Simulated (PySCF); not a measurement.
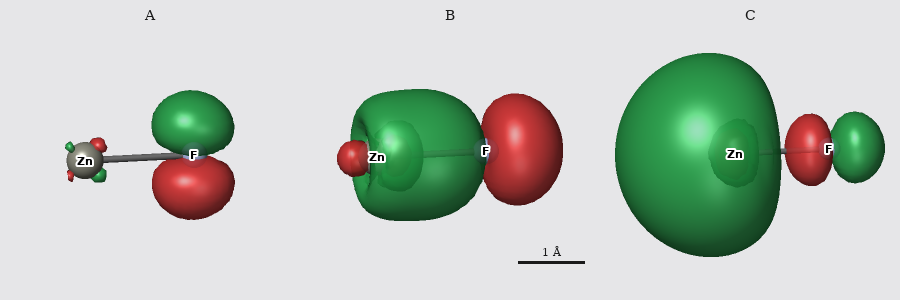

The picture shows: ZnF (charge +1). Three frontier orbitals, each drawn at the value that holds 80 % of its norm (green and red are the two phases), in no order; of a degenerate pair one member is drawn.

Theory: PBE0/def2-SVPD, non-relativistic Hamiltonian with scalar-relativistic core potentials where named, at a bond length of 1.725 Å in PySCF 2.14.0.

**Name the orbitals and rank them from lowest to highest energy.**

Orbital B: σ, occupied, −17.94 eV; mainly on F (75 %).
Orbital A: π, occupied, −16.90 eV; mainly on F (95 %).
Orbital C: σ, empty, −11.76 eV; mainly on Zn (95 %).
